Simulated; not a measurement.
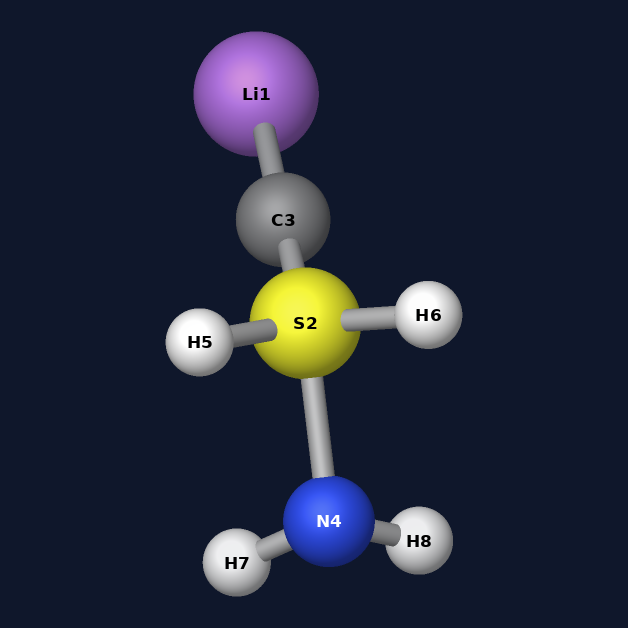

The geometry was computed by an optimisation with PBE0-D4/def2-TZVP. No frequency run is at hand to confirm it as a minimum.

Which atoms are bonded, and how long are the bonds?

```tsv
bond	length (Å)
Li1–C3	1.825
S2–C3	1.515
S2–N4	1.758
S2–H5	1.401
S2–H6	1.401
N4–H7	1.019
N4–H8	1.019
```

Time and hardware: a run of the PBE0-D4/def2-TZVP calculation behind this (8 atoms in its input) took 23 s of wall time on 2 threads of Arm Neoverse V2. The host was shared with other jobs. The program was a development build.
